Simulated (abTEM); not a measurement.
# Atom columns of BaBiO₃ along [001]: a STEM simulation

BaBiO₃, cubic, space group Pm3̄m (No. 221), a = 4.421 Å. Multislice simulation (abTEM) with 300 keV electrons focused to a probe of 18 mrad half-angle, through 35 Å of crystal along [001], averaged over 2 snapshots of vibrating atoms. The potential is that of free atoms plus the change by bonding from a density by PBE in GPAW (a 550 eV cutoff and 4 × 4 × 4 k-points). The annular bright-field detector collects from 9 to 18 mrad. Symbols in the lower left quarter mark the atom columns.

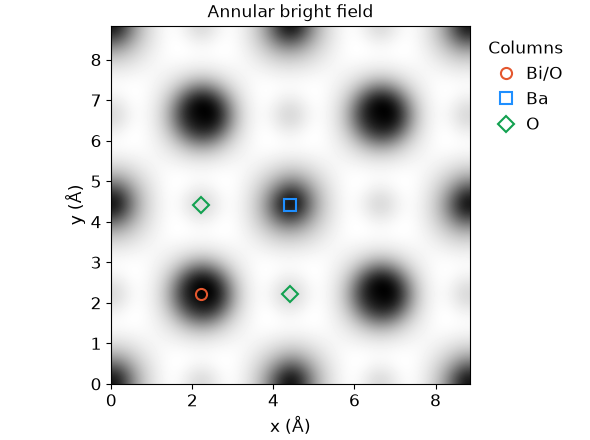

In the annular bright field atoms are dark: the Bi/O column lies about 46 % under the open gap, Ba about 43 % and O about 5 %. In the length of one repeat the Bi/O column holds two atoms and the Ba column one.

The structure is taken as given: this run doesn't tell whether it is the form that the compound takes at room conditions.

Run time: 34 s on 1 thread of Arm Neoverse V2, shared host (abTEM, STEM image, BaBiO3).
